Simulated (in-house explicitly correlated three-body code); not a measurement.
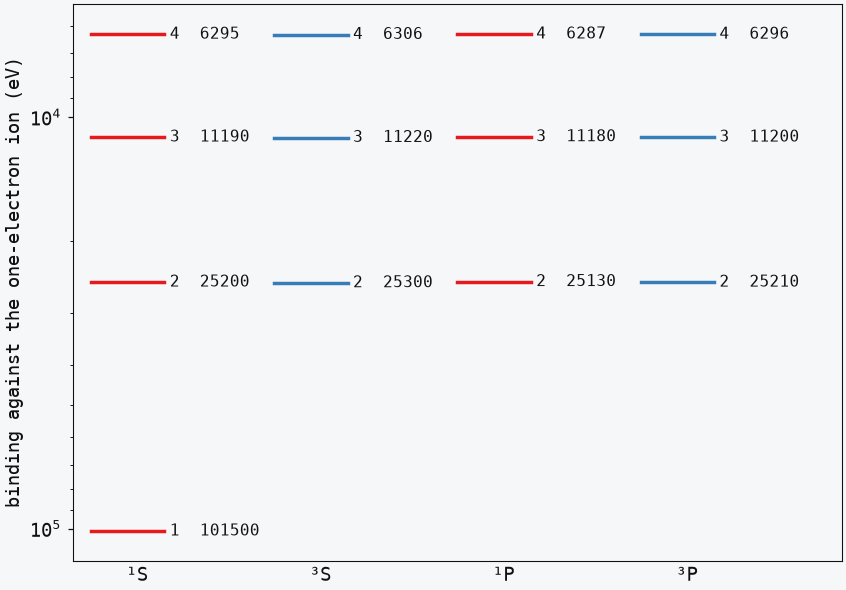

Two electrons around a point charge of unknown size. Computed variationally in 260 exponentially correlated functions with an in-house code, non-relativistic, converged to about 10⁻⁸ of the energy. The plot shows the bound S and P states that converged, by term and principal number n, on a logarithmic scale of binding.

Question: What is the nuclear charge?

Answer: Z = 87 (francium). The outer electron of the excited states sees a charge of Z − 1, so they are bound by about 13.6 (Z − 1)²/n² eV. The ground state is bound by 101.5 keV. The n = 2 states drawn run, from the deepest, 2 ³S (25.30 keV), 2 ³P (25.21 keV), 2 ¹S (25.20 keV), 2 ¹P (25.13 keV). Exchange puts 2 ³S below 2 ¹S by 102.1 eV and 2 ³P below 2 ¹P by 78.6 eV. Quantum defects n − (Z − 1)/√(2 E(binding)): 2 ³S 0.006, 2 ³P 0.002, 2 ¹S 0.002, 2 ¹P −0.001.

The run behind this took 35 s of wall time on one thread of Arm Neoverse V2. The host was shared, so the time is rough.
